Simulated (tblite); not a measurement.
Geometry relaxation, with input and output: C6H11O (part 1 of 2)

C6H11O, multiplicity 2, SMILES [CH2]CC(=O)C(C)C, computed with GFN2-xTB geometry optimisation, gas phase (tblite 0.8.0).

It belongs to a series of runs on one base structure; here: H added to sp2 C.

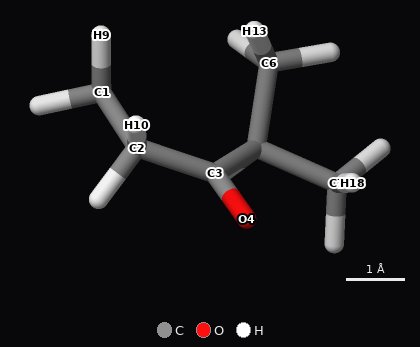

Fig. 1: The structure as given in the input (stick view, seen at a tilt; atoms are numbered from 1 in the order of the input). Bond lengths as drawn: C–C 1.46 to 1.54 Å, C–H 1.09 to 1.13 Å and C–O 1.25 Å.

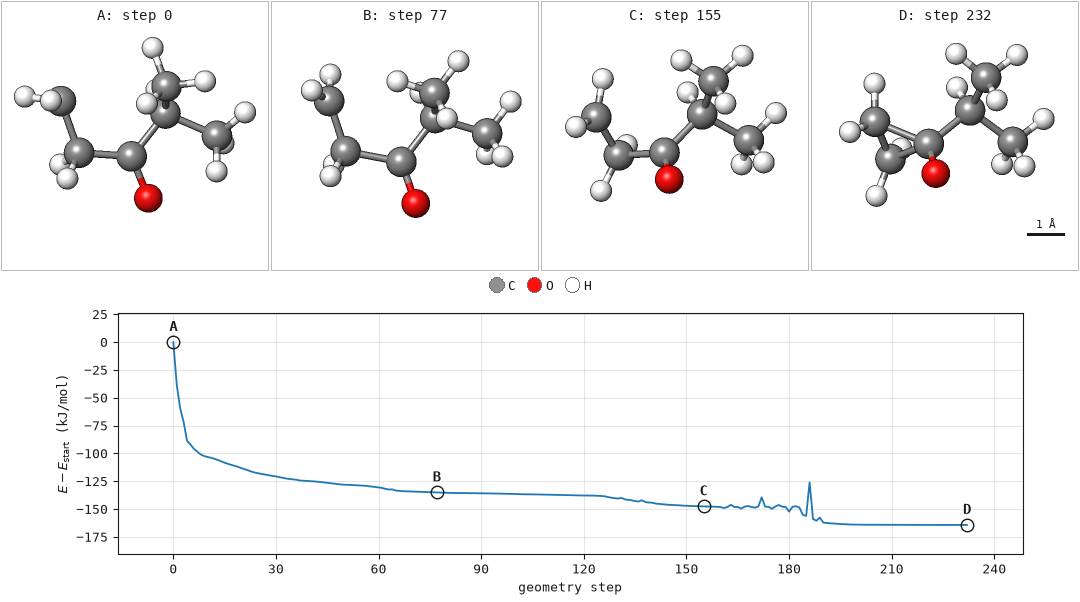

Fig. 2: Frames of the relaxation (ball-and-stick view, seen at a tilt) above the curves, on which the letters mark them (steps are counted from 0).

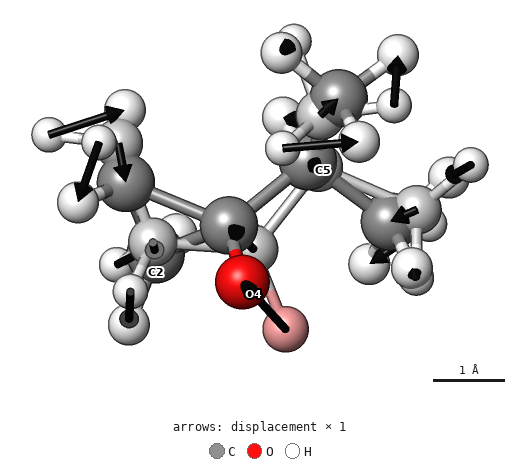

Fig. 3: Start (faint) and end (solid) with the displacements as black arrows, at true length (ball-and-stick view, seen at a tilt). The two geometries are laid on each other by the best rigid fit. Over 232 geometry steps the energy falls by 164.2 kJ/mol. Largest force component: 3.8 eV/Å at the start, 0.005 eV/Å at the end. The largest move after the best rigid fit is that of O4, 2.08 Å. Largest moves by element: O 2.08 Å, H 1.42 Å, C 0.87 Å. Among the contacts that change: C1–C3 2.495 → 1.600 Å, C2–C3 1.458 → 1.601 Å, C1–C2 1.513 → 1.457 Å, C1–H9 1.130 → 1.078 Å. New bonds form: C1–C3 (2.50 → 1.60 Å). Among the angles that change: C1–C2–C3 114.3° → 62.9°, C1–C2–H11 104.6° → 120.0°, C2–C1–H9 104.2° → 118.7°. (Atoms are counted from 1 in the order of the input.)

The input that produced these results follows, with the program's output.

### Input
```
{"job": {"kind": "relax", "xc": "GFN2-xTB", "basis": "xTB"}, "charge": 0, "multiplicity": 2}
C      2.044000    -0.207300     0.906200
C      1.743100    -0.163200    -0.575600
C      0.324900    -0.256600    -0.902000
O      0.023800    -0.219200    -2.109800
C     -0.753400    -0.367400     0.121500
C     -0.812100     0.777000     1.073900
C     -2.064800    -0.295100    -0.681300
H      2.970900    -0.795500     1.064300
H      2.377600     0.843500     1.152300
H      2.205600     0.705500    -1.077100
H      2.242600    -1.075900    -0.992500
H     -0.649200    -1.340700     0.627100
H     -0.165700     1.622400     0.832800
H     -1.851500     1.138100     1.128000
H     -0.598200     0.393100     2.115200
H     -2.274100    -1.288800    -1.095900
H     -2.888000     0.121900    -0.071900
H     -1.884300     0.414500    -1.526900
```

The first line tells a small driver script what to run in tblite; the rest is the geometry in Å.

Launch command:
```bash
OMP_NUM_THREADS=1 python <driver script> task.json out
```

### Log
```
step      E/eV     max force
  0    -608.87987    3.944
  1    -609.27730    4.202
  2    -609.49520    1.561
  3    -609.62245    1.022
  4    -609.79706    0.744
  5    -609.83235    0.582
  6    -609.87266    0.431
  7    -609.89938    0.400
  8    -609.92573    0.388
  9    -609.94001    0.241
 10    -609.94892    0.188
 11    -609.95618    0.196
 12    -609.96550    0.270
 13    -609.97693    0.247
 14    -609.98981    0.252
 15    -610.00214    0.250
 16    -610.01300    0.236
 17    -610.02252    0.276
 18    -610.03179    0.219
 19    -610.04210    0.272
 20    -610.05317    0.257
 21    -610.06432    0.212
 22    -610.07555    0.384
 23    -610.08657    0.276
 24    -610.09536    0.186
 25    -610.10204    0.163
 26    -610.10737    0.167
 27    -610.11372    0.180
 28    -610.11977    0.186
 29    -610.12515    0.181
 30    -610.13006    0.185
 31    -610.13634    0.221
 32    -610.14337    0.230
 33    -610.14975    0.191
 34    -610.15370    0.199
 35    -610.15758    0.178
 36    -610.16137    0.172
 37    -610.16793    0.176
 38    -610.16988    0.120
 39    -610.17192    0.103
 40    -610.17367    0.097
 41    -610.17605    0.158
 42    -610.17877    0.177
 43    -610.18192    0.175
 44    -610.18581    0.160
 45    -610.18994    0.173
 46    -610.19414    0.236
 47    -610.19756    0.232
 48    -610.20151    0.165
 49    -610.20487    0.106
 50    -610.20731    0.098
 51    -610.20804    0.091
 52    -610.20944    0.085
 53    -610.21117    0.102
 54    -610.21294    0.135
 55    -610.21475    0.157
 56    -610.21695    0.120
 57    -610.22121    0.136
 58    -610.22396    0.131
 59    -610.22810    0.222
 60    -610.23215    0.246
 61    -610.23733    0.229
 62    -610.24608    0.182
 63    -610.25136    0.170
 64    -610.25095    0.408
 65    -610.26123    0.135
 66    -610.26410    0.135
 67    -610.26734    0.105
 68    -610.26855    0.092
 69    -610.27060    0.077
 70    -610.27198    0.070
 71    -610.27302    0.069
 72    -610.27370    0.077
 73    -610.27446    0.080
 74    -610.27551    0.073
 75    -610.27684    0.086
 76    -610.27816    0.091
 77    -610.27930    0.094
 78    -610.28036    0.080
 79    -610.28153    0.081
 80    -610.28270    0.080
 81    -610.28358    0.059
 82    -610.28409    0.050
 83    -610.28446    0.047
 84    -610.28485    0.053
 85    -610.28526    0.048
 86    -610.28569    0.051
 87    -610.28610    0.043
 88    -610.28645    0.056
 89    -610.28683    0.058
 90    -610.28719    0.054
 91    -610.28751    0.041
 92    -610.28784    0.044
 93    -610.28828    0.062
 94    -610.28889    0.067
 95    -610.28962    0.077
 96    -610.29028    0.064
 97    -610.29088    0.060
 98    -610.29151    0.081
 99    -610.29233    0.108
100    -610.29345    0.121
101    -610.29506    0.111
102    -610.29602    0.103
103    -610.29623    0.193
104    -610.29668    0.050
105    -610.29698    0.055
106    -610.29749    0.109
107    -610.29815    0.084
108    -610.29857    0.061
109    -610.29906    0.081
110    -610.29955    0.074
111    -610.30062    0.062
112    -610.30148    0.077
113    -610.30278    0.095
114    -610.30347    0.163
115    -610.30425    0.073
116    -610.30473    0.063
117    -610.30580    0.062
118    -610.30647    0.046
119    -610.30704    0.045
120    -610.30728    0.048
121    -610.30754    0.048
122    -610.30793    0.050
123    -610.30867    0.061
124    -610.30990    0.138
125    -610.31200    0.140
126    -610.31446    0.340
127    -610.32101    0.262
128    -610.32771    0.205
129    -610.33256    0.196
130    -610.33611    0.370
131    -610.32953    0.448
132    -610.34416    0.237
133    -610.34716    0.455
134    -610.35236    0.227
135    -610.35969    0.377
136    -610.36342    0.220
137    -610.35188    0.556
138    -610.36935    0.318
139    -610.37270    0.280
140    -610.37490    0.540
141    -610.38256    0.164
142    -610.38567    0.402
143    -610.38969    0.346
144    -610.39250    0.230
145    -610.39469    0.104
146    -610.39618    0.163
147    -610.39725    0.152
148    -610.39917    0.109
149    -610.40196    0.146
150    -610.40333    0.095
151    -610.40520    0.115
152    -610.40679    0.089
153    -610.40778    0.081
154    -610.40860    0.068
155    -610.40931    0.088
156    -610.40985    0.098
157    -610.41049    0.103
158    -610.41145    0.090
159    -610.41324    0.082
160    -610.41529    0.107
161    -610.42425    0.339
162    -610.41431    0.122
163    -610.39401    0.592
164    -610.41521    0.069
165    -610.41377    0.073
166    -610.42971    0.417
167    -610.41130    0.078
168    -610.40544    0.196
169    -610.41454    0.063
170    -610.42027    0.252
171    -610.41014    0.119
172    -610.32455    1.265
173    -610.41162    0.047
174    -610.41263    0.046
175    -610.43158    0.563
176    -610.40974    0.110
177    -610.39589    0.398
178    -610.41221    0.043
179    -610.41417    0.048
180    -610.45753    1.093
181    -610.41257    0.168
182    -610.40792    0.241
183    -610.41853    0.166
184    -610.48653    1.197
185    -610.49749    0.826
186    -610.18493    5.054
187    -610.52607    0.533
188    -610.54220    0.469
189    -610.51294    1.224
190    -610.56010    0.204
191    -610.56379    0.139
192    -610.56645    0.181
193    -610.56799    0.173
194    -610.57112    0.173
195    -610.57305    0.120
196    -610.57430    0.095
197    -610.57683    0.082
198    -610.57782    0.083
199    -610.57852    0.062
200    -610.57907    0.052
201    -610.57948    0.054
202    -610.57975    0.041
203    -610.57996    0.038
204    -610.58010    0.027
205    -610.58021    0.026
206    -610.58029    0.021
207    -610.58035    0.024
208    -610.58041    0.021
209    -610.58046    0.016
210    -610.58051    0.015
211    -610.58054    0.015
212    -610.58057    0.015
213    -610.58060    0.013
214    -610.58062    0.015
215    -610.58065    0.012
216    -610.58068    0.015
217    -610.58071    0.014
218    -610.58075    0.013
219    -610.58081    0.015
220    -610.58089    0.020
221    -610.58099    0.023
222    -610.58110    0.022
223    -610.58121    0.025
224    -610.58133    0.029
225    -610.58144    0.023
226    -610.58155    0.024
227    -610.58165    0.019
228    -610.58174    0.018
229    -610.58180    0.015
230    -610.58185    0.013
231    -610.58188    0.010
232    -610.58190    0.007
```

### Trajectory as extended XYZ (Å, eV, eV/Å), 12 of the 233 frames kept, from step=0 to step=232
```
18
Properties=species:S:1:pos:R:3:forces:R:3 step=0 energy=-608.87987
C     2.0440   -0.2073    0.9062    2.9980   2.1610  -1.2160
C     1.7431   -0.1632   -0.5756    1.5460  -1.3990   1.3560
C     0.3249   -0.2566   -0.9020   -1.1480   0.2840  -3.7630
O     0.0238   -0.2192   -2.1098    0.6390  -0.1380   1.8570
C    -0.7534   -0.3674    0.1215   -0.9930  -0.4130  -0.8790
C    -0.8121    0.7770    1.0739    0.0350   0.4220   2.5130
C    -2.0648   -0.2951   -0.6813   -0.2210   0.0500  -0.4940
H     2.9709   -0.7955    1.0643   -1.1190  -0.3180   0.5060
H     2.3776    0.8435    1.1523   -1.0750  -0.9510   0.7330
H     2.2056    0.7055   -1.0771   -0.3470  -0.1950   0.1800
H     2.2426   -1.0759   -0.9925   -0.5140   0.5400  -0.1950
H    -0.6492   -1.3407    0.6271    0.0030   0.2830  -0.0370
H    -0.1657    1.6224    0.8328   -0.0360  -0.2820   0.0860
H    -1.8515    1.1381    1.1280    0.5840   0.1550   0.0530
H    -0.5982    0.3931    2.1152    0.1560   0.7360  -0.9290
H    -2.2741   -1.2888   -1.0959   -0.3430   0.4700   0.0480
H    -2.8880    0.1219   -0.0719    0.2710  -0.7670  -0.4560
H    -1.8843    0.4145   -1.5269   -0.4350  -0.6360   0.6380
18
Properties=species:S:1:pos:R:3:forces:R:3 step=21 energy=-610.06432
C     2.1441   -0.0939    0.8391    0.0860  -0.0030   0.1940
C     1.8150   -0.1606   -0.5791   -0.0320  -0.0190   0.1920
C     0.3314   -0.2110   -1.0245    0.0130   0.0760  -0.0760
O     0.1020   -0.2072   -2.2044   -0.0970   0.0020  -0.0920
C    -0.7781   -0.2880    0.0149    0.2050  -0.0470   0.0160
C    -0.6717    0.8328    1.0599   -0.0160   0.0240   0.1280
C    -2.1376   -0.3484   -0.6876    0.1480  -0.0150   0.0540
H     2.5597   -0.9491    1.3287   -0.0680  -0.1170   0.1320
H     2.1330    0.8296    1.3838    0.0070   0.0080  -0.0630
H     2.2276    0.7159   -1.0969   -0.1030  -0.1040  -0.1220
H     2.2545   -1.0692   -1.0075   -0.0470   0.1460  -0.1280
H    -0.6404   -1.2409    0.5360    0.1120  -0.0660   0.0200
H    -0.0181    1.6402    0.7432   -0.0940   0.0140  -0.1200
H    -1.6518    1.2492    1.2690   -0.0870   0.0560  -0.0910
H    -0.2889    0.4421    1.9986    0.0830   0.0110   0.0050
H    -2.2283   -1.3191   -1.1679   -0.1160   0.0410  -0.1090
H    -2.9418   -0.2377    0.0361    0.0110   0.0000  -0.0530
H    -2.2192    0.4214   -1.4530   -0.0050  -0.0070   0.1140
18
Properties=species:S:1:pos:R:3:forces:R:3 step=42 energy=-610.17877
C     2.0930   -0.1566    0.8662    0.0060   0.0110  -0.0480
C     1.8354   -0.1537   -0.5696   -0.0240   0.0290   0.0020
C     0.3599   -0.1860   -1.0388   -0.0300  -0.1670  -0.0500
O     0.1167   -0.1082   -2.2128   -0.0460   0.0340  -0.0020
C    -0.7145   -0.3248    0.0241   -0.0530   0.0720  -0.0290
C    -0.6422    0.8846    0.9728   -0.0220   0.0310   0.0070
C    -2.0987   -0.4042   -0.6229   -0.0130  -0.0070   0.0110
H     1.9893   -1.0662    1.4208    0.0320  -0.0430   0.1080
H     2.2701    0.7587    1.3957    0.0570  -0.0540  -0.0030
H     2.2609    0.7301   -1.0509    0.0350   0.0240   0.0030
H     2.2797   -1.0334   -1.0555   -0.0680   0.0180   0.0470
H    -0.5257   -1.2490    0.5879    0.0390   0.1260  -0.0900
H    -0.1672    1.7341    0.4875   -0.0330   0.0080  -0.0330
H    -1.6478    1.1849    1.2528   -0.0250  -0.0070   0.0660
H    -0.0868    0.6555    1.8759    0.0200  -0.0210   0.0140
H    -2.1650   -1.2385   -1.3179    0.0650   0.0120   0.0260
H    -2.8569   -0.5316    0.1489    0.0230  -0.0080  -0.0640
H    -2.3089    0.5106   -1.1757    0.0360  -0.0570   0.0350
```

Cost: the GFN2-xTB geometry optimisation behind this (18 atoms in its input) needed 1.5 s on one thread of Arm Neoverse V1, with a peak memory of 0.24 GiB. The host was shared, so the time is rough.
